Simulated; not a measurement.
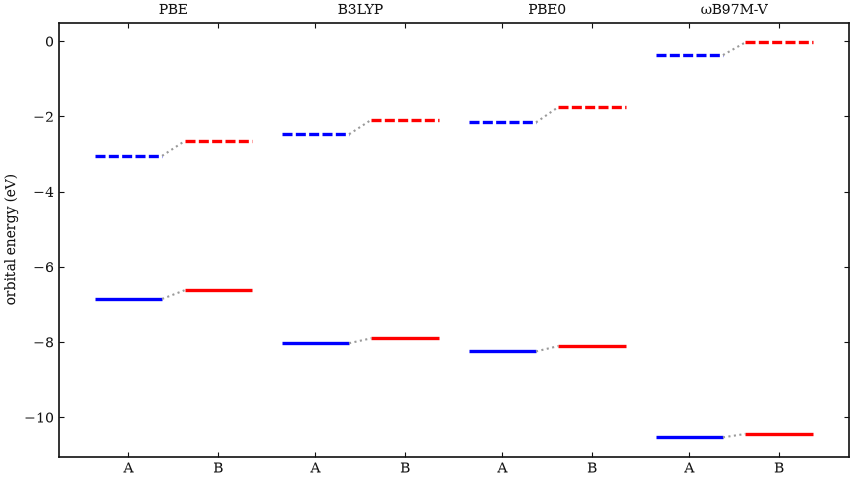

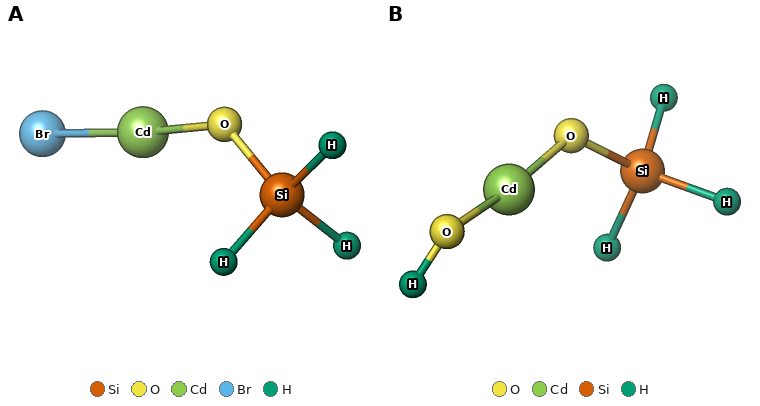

One change: A, CdSiH₃OBr (SMILES [SiH3][O][Cd][Br]), becomes B, CdSiH₄O₂ (SMILES [OH][Cd][O][SiH3]). Br on Cd is replaced by OH. HOMO (solid) and LUMO (dashed) computed in def2-TZVPP at PBE0-D4/def2-TZVP geometries, both minima by their frequencies, gas phase.

Question: What does the change do to HOMO and LUMO?

Answer: PBE: the HOMO rises by 0.23 eV, the LUMO rises by 0.39 eV, and the separation goes from 3.81 to 3.97 eV. B3LYP: the HOMO rises by 0.13 eV, the LUMO rises by 0.39 eV, and the separation goes from 5.56 to 5.81 eV. PBE0: the HOMO rises by 0.14 eV, the LUMO rises by 0.41 eV, and the separation goes from 6.09 to 6.36 eV. ωB97M-V: the HOMO rises by 0.09 eV, the LUMO rises by 0.34 eV, and the separation goes from 10.17 to 10.41 eV.

Question: Do the functionals agree on the effect?

Answer: They agree on the direction for both levels; the HOMO shift lies between 0.09 and 0.23 eV and the LUMO shift between 0.34 and 0.41 eV, while the separations themselves differ by up to 6.4 eV between functionals.

Caveats: core potentials past krypton; one conformer of each flexible molecule.
